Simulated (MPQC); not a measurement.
# SVWN5/aug-cc-pVTZ run of H2O (water)

Aim: the vertical singlet–triplet gap of H2O (water) at SVWN5/aug-cc-pVTZ, from 2 runs. 

The results are computed with MPQC 2.3.1.

11 further runs of the same task are left out: 1 that didn't finish, 10 set aside as unsound or not needed.

### Step 1. The molecule

H2O: 3 atoms, total charge 0, spin state singlet. SMILES: `O`. The shape is that of a PBE0-D4/def2-TZVP optimisation.

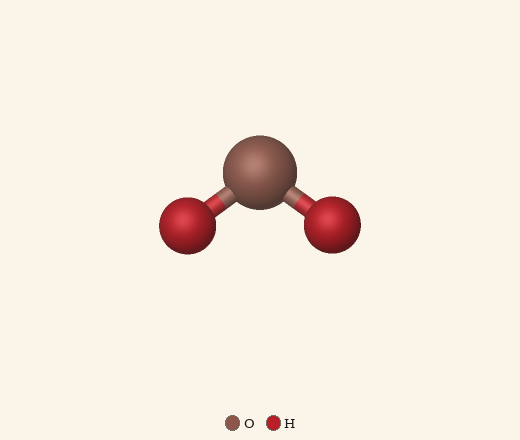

The structure, seen from a chosen angle (oxygen brown, hydrogen red).

### Step 2. The energy at SVWN5/aug-cc-pVTZ

Contents of mol.in:

```
% emacs should use -*- KeyVal -*- mode
molecule<Molecule>: (
   symmetry = c1
   unit = angstrom
   { atoms geometry } = {
      O  [ -0.302700     0.200200    -0.140600 ]
      H  [ 0.466500     0.548400     0.315300 ]
      H  [ -0.163800    -0.748600    -0.174700 ]
   }
)
basis<GaussianBasisSet>: (
   name = "aug-cc-pVTZ"
   molecule = $:molecule
   basisdir = "."
   puream = yes
)
mpqc: (
   checkpoint = no
   savestate = no
   restart = no
   do_energy = yes
   do_gradient = no
   optimize = no
   mole<CLKS>: (
      molecule = $:molecule
      basis = $:basis
      total_charge = 0
      memory = 1000000000
      print_evals = yes
      print_npa = yes
      maxiter = 120
      value_accuracy = 1e-08
      functional<StdDenFunctional>: ( name = "SVWN5" )
      integrator<RadialAngularIntegrator>: ( grid = xfine )
      guess_wavefunction<CLHF>: (
         molecule = $:molecule
         total_charge = 0
         memory = 1000000000
         value_accuracy = 1e-3
         basis<GaussianBasisSet>: (
            name = "STO-3G"
            molecule = $:molecule
         )
      )
   )
)
```

The basis set aug-cc-pVTZ is read from a file made from the Basis Set Exchange's data (not shown).

Launch:

```
$ mpqc mol.in > mol.out
```

The program printed:

```text
MPQC: Massively Parallel Quantum Chemistry
[...]
      CLSCF::init: total charge = 0
[...]
      nbasis = 7
[...]
      iter     1 energy =  -74.6361925791 delta = 7.46691e-01
[...]
  Integrated electron density error = -0.000209131853
  iter     1 energy =  -75.5770691843 delta = 6.64618e-02
  Integrated electron density error = -0.000008316540
  iter     2 energy =  -75.8755159031 delta = 3.24695e-02
[...]
  Integrated electron density error = -0.000000341335
  iter     7 energy =  -75.9054512288 delta = 9.57180e-05
  Integrated electron density error = 0.000000026308
  iter     8 energy =  -75.9054518511 delta = 1.04348e-05
  Integrated electron density error = 0.000000026309
  iter     9 energy =  -75.9054518528 delta = 1.53013e-06
  Integrated electron density error = 0.000000026842
  iter    10 energy =  -75.9054518528 delta = 1.46655e-07
[...]
  LUMO is     6   A =  -0.033457
  total scf energy =  -75.9054518528
Value of the MolecularEnergy:  -75.9054518528
[...]
        symmetry = c1
[...]
```

Wall time 13 s (1 thread of Intel Xeon Platinum 8488C (Sapphire Rapids), shared host); peak memory 0.53 GiB.

### Step 3. The triplet

Edit mol.in of step 2 so:

```diff
@@ -5,5 +5,5 @@
    { atoms geometry } = {
-      O  [ -0.302700     0.200200    -0.140600 ]
-      H  [ 0.466500     0.548400     0.315300 ]
-      H  [ -0.163800    -0.748600    -0.174700 ]
+      O  [ -0.302700       0.200200      -0.140600 ]
+      H  [ 0.466500       0.548400       0.315300 ]
+      H  [ -0.163800      -0.748600      -0.174700 ]
    }
@@ -23,3 +23,3 @@
    optimize = no
-   mole<CLKS>: (
+   mole<UKS>: (
       molecule = $:molecule
@@ -27,2 +27,3 @@
       total_charge = 0
+      multiplicity = 3
       memory = 1000000000
@@ -34,5 +35,6 @@
       integrator<RadialAngularIntegrator>: ( grid = xfine )
-      guess_wavefunction<CLHF>: (
+      guess_wavefunction<UHF>: (
          molecule = $:molecule
          total_charge = 0
+         multiplicity = 3
          memory = 1000000000
```

The basis set aug-cc-pVTZ is read from a file made from the Basis Set Exchange's data (not shown).

Launch:

```
$ mpqc mol.in > mol.out
```

The program printed:

```text
MPQC: Massively Parallel Quantum Chemistry
[...]
      USCF::init: total charge = 0
[...]
      iter     1 energy =  -74.0547637053 delta = 7.90399e-01
[...]
  Integrated electron density error = -0.000160289170
  iter     1 energy =  -75.0084125061 delta = 9.17772e-02
  Integrated electron density error = -0.000118641053
  iter     2 energy =  -75.4616842506 delta = 5.99909e-02
[...]
  Integrated electron density error = 0.000000019475
  iter    89 energy =  -75.6334585012 delta = 2.11175e-08
  Integrated electron density error = 0.000000019475
  iter    90 energy =  -75.6334585012 delta = 1.76207e-08
  Integrated electron density error = 0.000000019476
  iter    91 energy =  -75.6334585012 delta = 1.31843e-08
  Integrated electron density error = 0.000000019476
  iter    92 energy =  -75.6334585012 delta = 1.21255e-08
[...]
  <S^2>      = 2.001122
  total scf energy =  -75.6334585012
Value of the MolecularEnergy:  -75.6334585012
[...]
        symmetry = c1
[...]
        nbasis = 92
[...]
      nalpha = 6
      nbeta = 4
[...]
```

It took 1.9 min on 1 thread of Intel Xeon Platinum 8488C (Sapphire Rapids), shared host; peak memory 0.55 GiB.

### Step 4. Outcome

Level: SVWN5/aug-cc-pVTZ.

```
                                        quantity         value
                           singlet: total energy  -75.90545 Eh
                            singlet: HOMO energy      -7.39 eV
                            singlet: LUMO energy      -0.91 eV
                          singlet: HOMO–LUMO gap       6.48 eV
                           triplet: total energy  -75.63346 Eh
                                   triplet: ⟨S²⟩         2.001
vertical energy of the triplet above the singlet      7.401 eV
```

At this shape the triplet lies 7.40 eV (171 kcal/mol) above the singlet.
